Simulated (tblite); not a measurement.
Geometry relaxation, with input and output: C7H18N2Si (part 4 of 4)

The same run, continued: C7H18N2Si; GFN2-xTB geometry optimisation, gas phase (tblite 0.8.0). It belongs to a series of runs on one base structure; here: H on C replaced by cPr.

Trajectory as extended XYZ, continued
```
28
Properties=species:S:1:pos:R:3:forces:R:3 step=215 energy=-864.35263
C     2.9450    0.3968    0.9640   -0.0020   0.0010   0.0250
N     2.5607   -0.0369   -0.3575    0.0020  -0.0060  -0.0110
C     3.6847   -0.1221   -1.2524    0.0100   0.0150   0.0090
Si    0.9882    0.3209   -0.9633   -0.0510  -0.0110  -0.0110
N    -0.1171   -0.2080    0.2423    0.0020   0.0030   0.0370
C    -0.2709   -1.6154    0.5161   -0.0110  -0.0140   0.0060
C    -1.2446    0.5859    0.6594    0.0040   0.0200   0.0070
C    -2.4659    0.4355   -0.2266    0.0280  -0.0340  -0.0010
C    -3.5829   -0.4897    0.1509   -0.0110   0.0060   0.0120
C    -3.7814    0.9942    0.2227    0.0000   0.0020  -0.0030
H     3.4034    1.3942    0.9510    0.0040  -0.0080  -0.0120
H     3.6692   -0.3028    1.3921    0.0040  -0.0140  -0.0110
H     2.0664    0.4279    1.6032   -0.0020  -0.0130  -0.0200
H     3.3769   -0.5793   -2.1893   -0.0220   0.0240   0.0130
H     4.1058    0.8674   -1.4726    0.0300  -0.0030  -0.0060
H     4.4729   -0.7337   -0.8045   -0.0140  -0.0090   0.0000
H     0.9093   -0.4065   -2.2377   -0.0020   0.0140   0.0150
H     0.6799    1.7431   -1.1759    0.0090   0.0000  -0.0070
H    -0.4087   -1.7771    1.5901   -0.0030   0.0120   0.0190
H    -1.1362   -2.0388   -0.0050    0.0170  -0.0080  -0.0230
H     0.6232   -2.1435    0.1976    0.0130   0.0030  -0.0010
H    -0.9348    1.6339    0.6575    0.0020   0.0200  -0.0130
H    -1.5066    0.3125    1.6903   -0.0080   0.0080  -0.0090
H    -2.2204    0.5176   -1.2789    0.0050  -0.0020   0.0000
H    -4.0905   -1.0392   -0.6284    0.0160   0.0060   0.0120
H    -3.5025   -1.0325    1.0817    0.0000   0.0070  -0.0190
H    -4.4178    1.4660   -0.5097   -0.0170  -0.0010  -0.0020
H    -3.8264    1.4569    1.1974   -0.0020  -0.0170  -0.0030
28
Properties=species:S:1:pos:R:3:forces:R:3 step=225 energy=-864.35820
C     3.0002    0.3696    0.9393   -0.0080   0.0210   0.0820
N     2.5546   -0.0547   -0.3641    0.0140   0.0040   0.0350
C     3.6507   -0.1842   -1.2861   -0.0010   0.0240   0.0050
Si    0.9812    0.3847   -0.9094   -0.0590  -0.0060  -0.0480
N    -0.1219   -0.1464    0.3010    0.0120  -0.0220   0.0090
C    -0.2542   -1.5566    0.5803    0.0130  -0.0360   0.0030
C    -1.2788    0.6264    0.6823    0.0240  -0.0020  -0.0190
C    -2.4714    0.4501   -0.2380   -0.0020  -0.0430  -0.0010
C    -3.5581   -0.5308    0.0870   -0.0390  -0.0080   0.0040
C    -3.8207    0.9410    0.1924   -0.0060  -0.0180   0.0170
H     3.4737    1.3614    0.9082   -0.0150  -0.0560   0.0050
H     3.7307   -0.3436    1.3352   -0.0190   0.0120  -0.0050
H     2.1467    0.4109    1.6110    0.0140   0.0080   0.0120
H     3.3004   -0.6390   -2.2086    0.0220   0.0110  -0.0070
H     4.1060    0.7863   -1.5248   -0.0120   0.0040  -0.0160
H     4.4266   -0.8134   -0.8420   -0.0050  -0.0590  -0.0530
H     0.8610   -0.2724   -2.2203   -0.0240   0.0130   0.0340
H     0.7447    1.8286   -1.0489   -0.0340   0.0080   0.0000
H    -0.4347   -1.7116    1.6509   -0.0130   0.0110  -0.0660
H    -1.0785   -2.0124    0.0183    0.0240   0.0370   0.0400
H     0.6678   -2.0631    0.3061    0.0100   0.0190   0.0210
H    -0.9872    1.6798    0.6848   -0.0150   0.0150  -0.0080
H    -1.5678    0.3493    1.7052    0.0180   0.0140  -0.0240
H    -2.2053    0.5682   -1.2818    0.0050   0.0030   0.0010
H    -4.0297   -1.0795   -0.7169    0.0650   0.0190   0.0380
H    -3.4819   -1.0903    1.0089    0.0100   0.0000  -0.0480
H    -4.4650    1.4063   -0.5380    0.0180  -0.0030   0.0010
H    -3.9102    1.3629    1.1822    0.0050   0.0300  -0.0100
28
Properties=species:S:1:pos:R:3:forces:R:3 step=235 energy=-864.38014
C     3.0510    0.2405    0.9281    0.0300   0.0200   0.0510
N     2.5088   -0.0555   -0.3746    0.0390  -0.0370   0.0380
C     3.5404   -0.2419   -1.3564    0.0540   0.0270  -0.0220
Si    0.9551    0.5178   -0.8373   -0.0540  -0.0020   0.0130
N    -0.1066   -0.0013    0.4144   -0.0010  -0.0050  -0.0080
C    -0.1942   -1.4119    0.7149   -0.0040  -0.0090   0.0260
C    -1.3170    0.7266    0.7035   -0.0230   0.0000  -0.0210
C    -2.4498    0.4566   -0.2656    0.0250  -0.0290  -0.0570
C    -3.4570   -0.6169    0.0084   -0.0670  -0.0690   0.0140
C    -3.8531    0.8232    0.1095   -0.0220   0.0300  -0.0030
H     3.6575    1.1559    0.9239   -0.0120  -0.0020  -0.0450
H     3.6927   -0.5810    1.2643   -0.0280  -0.0130  -0.0190
H     2.2414    0.3702    1.6392   -0.0500  -0.0210   0.0090
H     3.1012   -0.5757   -2.2904   -0.0210  -0.0170  -0.0510
H     4.0908    0.6877   -1.5494    0.0490   0.0040   0.0020
H     4.2549   -0.9954   -1.0114   -0.0180   0.0070  -0.0060
H     0.7214   -0.0685   -2.1678    0.0220   0.0250   0.0270
H     0.7957    1.9774   -0.8979   -0.0170   0.0130  -0.0060
H    -0.5094   -1.5525    1.7530    0.0170   0.0190   0.0130
H    -0.9124   -1.9268    0.0686    0.0030  -0.0150  -0.0110
H     0.7849   -1.8662    0.5804   -0.0320   0.0230  -0.0030
H    -1.0829    1.7938    0.6694    0.0320   0.0040   0.0250
H    -1.6459    0.4770    1.7200    0.0170   0.0130   0.0110
H    -2.1513    0.6062   -1.2965    0.0010  -0.0020  -0.0030
H    -3.8450   -1.1999   -0.8128    0.0340   0.0040  -0.0540
H    -3.3695   -1.1821    0.9239    0.0150   0.0150   0.0350
H    -4.5060    1.2411   -0.6421    0.0270  -0.0270  -0.0070
H    -4.0166    1.2289    1.0948   -0.0130   0.0450   0.0550
28
Properties=species:S:1:pos:R:3:forces:R:3 step=245 energy=-864.38861
C     3.0743    0.1150    0.9198    0.0190  -0.0030  -0.0010
N     2.4923   -0.0579   -0.3876    0.0110   0.0100   0.0010
C     3.4944   -0.2229   -1.4043    0.0090  -0.0110  -0.0270
Si    0.9538    0.6024   -0.7819   -0.0080  -0.0340   0.0080
N    -0.1114    0.0708    0.4599   -0.0030   0.0150   0.0070
C    -0.1808   -1.3287    0.8096    0.0080   0.0150   0.0090
C    -1.3447    0.7796    0.6935    0.0050   0.0190  -0.0120
C    -2.4410    0.4286   -0.2906    0.0230   0.0310  -0.0220
C    -3.4185   -0.6659    0.0043   -0.0260  -0.0220   0.0190
C    -3.8659    0.7633    0.0288   -0.0020   0.0290  -0.0110
H     3.7298    0.9953    0.9590   -0.0270  -0.0080   0.0030
H     3.6777   -0.7633    1.1734   -0.0120   0.0050   0.0200
H     2.2868    0.2311    1.6585   -0.0110   0.0050  -0.0070
H     3.0143   -0.4484   -2.3520    0.0270   0.0130  -0.0220
H     4.1077    0.6792   -1.5304   -0.0060  -0.0050   0.0080
H     4.1604   -1.0497   -1.1396   -0.0040  -0.0010  -0.0050
H     0.6884    0.0875   -2.1353    0.0010   0.0230  -0.0040
H     0.8365    2.0695   -0.7728    0.0080  -0.0200   0.0000
H    -0.4806   -1.4303    1.8564    0.0010  -0.0100   0.0230
H    -0.8990   -1.8760    0.1913   -0.0040   0.0010  -0.0090
H     0.7997   -1.7747    0.6777    0.0350  -0.0230  -0.0010
H    -1.1310    1.8480    0.6175   -0.0050   0.0370  -0.0120
H    -1.6885    0.5765    1.7154    0.0000  -0.0400  -0.0030
H    -2.1221    0.5389   -1.3196    0.0290   0.0170  -0.0100
H    -3.7494   -1.2962   -0.8075   -0.0090  -0.0030   0.0070
H    -3.3313   -1.1820    0.9475   -0.0250  -0.0240   0.0320
H    -4.5047    1.1205   -0.7641   -0.0070  -0.0050   0.0000
H    -4.0679    1.2170    0.9872   -0.0280  -0.0110   0.0090
28
Properties=species:S:1:pos:R:3:forces:R:3 step=254 energy=-864.39211
C     3.0661    0.0847    0.9162   -0.0040   0.0000  -0.0030
N     2.4909   -0.0553   -0.3984    0.0020  -0.0150  -0.0060
C     3.4929   -0.2065   -1.4182   -0.0030   0.0020   0.0110
Si    0.9547    0.6182   -0.7741    0.0020  -0.0050   0.0010
N    -0.1078    0.0736    0.4640    0.0070   0.0140   0.0030
C    -0.1617   -1.3235    0.8285    0.0020   0.0070  -0.0110
C    -1.3484    0.7719    0.6932    0.0030   0.0000   0.0070
C    -2.4361    0.4057   -0.2943    0.0120   0.0000  -0.0060
C    -3.4350   -0.6630    0.0283   -0.0190  -0.0010   0.0110
C    -3.8605    0.7725   -0.0111   -0.0140   0.0180  -0.0040
H     3.7194    0.9640    0.9818    0.0050   0.0020  -0.0080
H     3.6651   -0.7995    1.1569    0.0030  -0.0050   0.0030
H     2.2733    0.1862    1.6514   -0.0090   0.0010  -0.0080
H     3.0147   -0.3807   -2.3778    0.0100   0.0050   0.0000
H     4.1269    0.6856   -1.5052    0.0110  -0.0110   0.0100
H     4.1350   -1.0606   -1.1831    0.0130   0.0110  -0.0080
H     0.6914    0.1517   -2.1447   -0.0140  -0.0090  -0.0030
H     0.8498    2.0846   -0.7314   -0.0020   0.0100   0.0070
H    -0.4128   -1.4190    1.8899    0.0030   0.0010  -0.0110
H    -0.9101   -1.8706    0.2465   -0.0010  -0.0040   0.0060
H     0.8101   -1.7761    0.6523    0.0030   0.0080   0.0110
H    -1.1483    1.8441    0.6202    0.0070  -0.0030  -0.0100
H    -1.6955    0.5580    1.7110    0.0050  -0.0060   0.0330
H    -2.0942    0.4756   -1.3197   -0.0090  -0.0020  -0.0160
H    -3.7644   -1.3202   -0.7614   -0.0150  -0.0170  -0.0220
H    -3.3775   -1.1420    0.9939    0.0110  -0.0120   0.0140
H    -4.4838    1.1050   -0.8266    0.0010   0.0060  -0.0100
H    -4.0751    1.2630    0.9262   -0.0110   0.0040   0.0100
28
Properties=species:S:1:pos:R:3:forces:R:3 step=264 energy=-864.39346
C     3.0577    0.0782    0.9158   -0.0020   0.0030   0.0100
N     2.4975   -0.0570   -0.4057   -0.0040  -0.0140   0.0060
C     3.5111   -0.1880   -1.4164   -0.0050   0.0030   0.0090
Si    0.9571    0.6061   -0.7837    0.0040  -0.0010  -0.0020
N    -0.1065    0.0636    0.4542    0.0090   0.0000  -0.0050
C    -0.1568   -1.3308    0.8274   -0.0010   0.0020  -0.0050
C    -1.3462    0.7626    0.6838    0.0050  -0.0010   0.0080
C    -2.4428    0.3939   -0.2944    0.0040   0.0080   0.0000
C    -3.4561   -0.6572    0.0432   -0.0080   0.0090   0.0010
C    -3.8611    0.7848   -0.0086   -0.0020   0.0070   0.0020
H     3.7070    0.9600    0.9921    0.0030  -0.0110  -0.0060
H     3.6563   -0.8053    1.1616    0.0000   0.0030  -0.0070
H     2.2547    0.1754    1.6407    0.0050  -0.0030  -0.0010
H     3.0436   -0.3270   -2.3863    0.0050  -0.0010  -0.0140
H     4.1548    0.6997   -1.4667    0.0060   0.0030   0.0040
H     4.1442   -1.0542   -1.2016    0.0050   0.0020   0.0060
H     0.6907    0.1322   -2.1508   -0.0020  -0.0040  -0.0100
H     0.8489    2.0723   -0.7384   -0.0040   0.0120  -0.0060
H    -0.4103   -1.4203    1.8887    0.0030   0.0020  -0.0050
H    -0.9026   -1.8846    0.2483   -0.0020  -0.0040  -0.0020
H     0.8173   -1.7804    0.6573    0.0000  -0.0010   0.0050
H    -1.1425    1.8332    0.5992   -0.0140   0.0020   0.0040
H    -1.6853    0.5570    1.7067   -0.0040   0.0040   0.0080
H    -2.1077    0.4495   -1.3232    0.0010   0.0000  -0.0030
H    -3.8006   -1.3165   -0.7393    0.0020  -0.0040  -0.0010
H    -3.3961   -1.1299    1.0124   -0.0090   0.0060  -0.0010
H    -4.4800    1.1215   -0.8263    0.0000  -0.0180   0.0030
H    -4.0670    1.2884    0.9242    0.0040  -0.0070   0.0000
28
Properties=species:S:1:pos:R:3:forces:R:3 step=274 energy=-864.39418
C     3.0467    0.0653    0.9190    0.0040  -0.0020   0.0040
N     2.5005   -0.0584   -0.4098    0.0020  -0.0030   0.0060
C     3.5300   -0.1635   -1.4074    0.0000   0.0010   0.0000
Si    0.9568    0.5886   -0.8035    0.0040   0.0070  -0.0010
N    -0.1063    0.0587    0.4402    0.0050   0.0010   0.0000
C    -0.1614   -1.3344    0.8174   -0.0010   0.0030   0.0000
C    -1.3418    0.7634    0.6764    0.0040  -0.0020   0.0020
C    -2.4465    0.3924   -0.2921   -0.0030   0.0030   0.0040
C    -3.4629   -0.6503    0.0619   -0.0070   0.0030   0.0010
C    -3.8613    0.7928   -0.0012    0.0020  -0.0010  -0.0020
H     3.7060    0.9386    1.0040   -0.0040   0.0000   0.0010
H     3.6341   -0.8253    1.1669   -0.0020   0.0000  -0.0050
H     2.2385    0.1682    1.6368   -0.0040  -0.0010  -0.0010
H     3.0811   -0.2915   -2.3880   -0.0010  -0.0040   0.0020
H     4.1652    0.7316   -1.4325    0.0020   0.0010  -0.0010
H     4.1696   -1.0257   -1.1946    0.0000   0.0010  -0.0030
H     0.6978    0.0865   -2.1623    0.0010   0.0000  -0.0050
H     0.8342    2.0551   -0.7866    0.0000  -0.0010  -0.0040
H    -0.4140   -1.4189    1.8792    0.0040  -0.0040   0.0020
H    -0.9107   -1.8877    0.2420    0.0010   0.0010  -0.0050
H     0.8105   -1.7891    0.6479   -0.0030   0.0020   0.0020
H    -1.1376    1.8335    0.5867   -0.0010  -0.0020  -0.0030
H    -1.6736    0.5632    1.7031   -0.0030   0.0020   0.0010
H    -2.1171    0.4359   -1.3236   -0.0010   0.0020   0.0060
H    -3.8133   -1.3165   -0.7124   -0.0040   0.0010   0.0040
H    -3.4020   -1.1123    1.0360    0.0030  -0.0040  -0.0020
H    -4.4851    1.1220   -0.8181    0.0020  -0.0020   0.0020
H    -4.0582    1.3052    0.9287   -0.0010  -0.0040  -0.0080
```

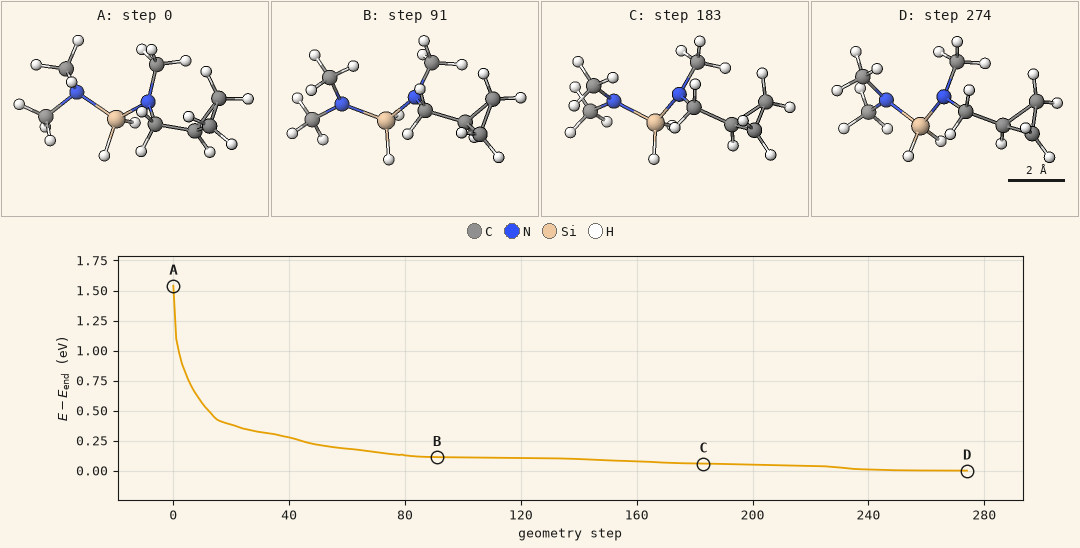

*Frames of the relaxation (ball-and-stick view, seen at a tilt) above the curves, on which the letters mark them (steps are counted from 0).*

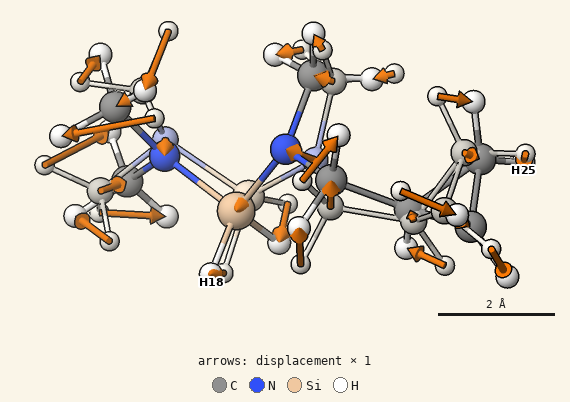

*Start (faint) and end (solid) with the displacements as orange arrows, at true length (ball-and-stick view, seen at a tilt). The two geometries are laid on each other by the best rigid fit.*

H16 moves most after the best rigid fit: 2.01 Å. Largest moves by element: H 2.01 Å, N 0.86 Å, Si 0.85 Å, C 0.81 Å. Distances before and after: C8–H24 1.138 → 1.084 Å, C6–H21 1.138 → 1.086 Å, N5–C6 1.395 → 1.444 Å, C3–H15 1.139 → 1.098 Å. Among the angles that change: C3–N2–Si4 108.4° → 120.8°, N2–Si4–N5 115.7° → 105.9°, C6–N5–C7 123.0° → 113.3°. Over 274 geometry steps the energy falls by 1.540 eV. The largest force component goes from 2.9 to 0.008 eV/Å. (Atoms are counted from 1 in the order of the input.)

The GFN2-xTB geometry optimisation behind this (28 atoms in its input) took 3.3 s of wall time on one thread of Arm Neoverse V1, with a peak memory of 0.19 GiB. The host was shared with other jobs.
